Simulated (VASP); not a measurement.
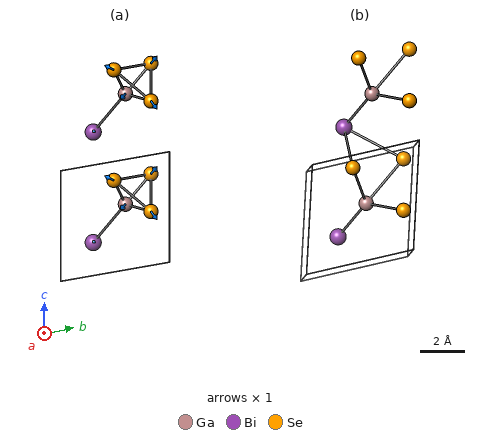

The structure of solid GaBiSe$_{3}$ (a generated structure, set up in R3m) before (left) and after (right) a relaxation, at one scale. The blue arrows give the displacements (the part carried along by the change of the cell is left out), at their true length.

A ball-and-stick model of the cell of the calculation, repeated 1 × 1 × 2 with one cell outlined, seen along the a axis.

The run lets cell and atoms move.

All numbers below come from VASP 6.6.1, Kohn-Sham DFT of a periodic cell, PBE, VASP PAW PBE potentials, recommended.

The input:
```
PREC = Normal
ENCUT = 520
EDIFF = 1E-4
ISMEAR = 0
SIGMA = 0.15
LREAL = F
LASPH = T
NELM = 60
ALGO = Fast
ISIF = 3
LWAVE = F
LCHARG = F
GGA = PE
IBRION = 2
NSW = 24
EDIFFG = -0.08
```

Command:
```bash
cat potpaw_PBE.64/Ga_d/POTCAR potpaw_PBE.64/Bi_d/POTCAR potpaw_PBE.64/Se/POTCAR > POTCAR
mpirun -np 1 vasp_std > vasp.out
```

Summarise the run.

Answer. The relaxation stopped without meeting its thresholds, so the last structure isn't shown to be converged. The largest moves relative to the cell, 0.58 Å, are those of Se atoms. By element the largest moves are Se 0.58 Å, Ga 0.50 Å, Bi 0.19 Å. The volume changes by −5.9 %, with a = b = c 5.223 → 5.267 Å (+0.8 %), α 77.9° → 70.8°, β 77.9° → 70.8°, γ 77.9° → 70.8°. Near-neighbour distances that change, for instance: Se–Se 4.333 → 3.039 Å, Ga–Se 1.834 → 2.690 Å, Se–Se 2.235 → 3.062 Å, Bi–Ga 3.186 → 2.784 Å. Near contacts open, among them: Se–Se (2.24 → 3.06 Å). Bond angles that change, for instance: Se–Ga–Se 75.1° → 69.4°, Bi–Ga–Se 135.3° → 138.9°. The space group stays R3m (No. 160). After 23 geometry steps the energy has fallen by 2983 meV per atom. Largest force component: 39 eV/Å at the start, 1 eV/Å at the end. Pressure: 48.34 GPa at the start and −0.76 GPa at the end. At step 1 the optimiser overshot: the energy rose above the start, and later steps came back. It ran on 1 thread of Intel(R) Xeon(R) Platinum 8259CL CPU @ 2.50GHz (Skylake/Cascade Lake), on a shared host.

The PBE cell relaxation behind this (5 atoms in its input) lasted 6.9 min of wall time on one MPI rank of Intel Xeon Platinum 8259CL (Skylake/Cascade Lake). The machine was shared with other jobs.
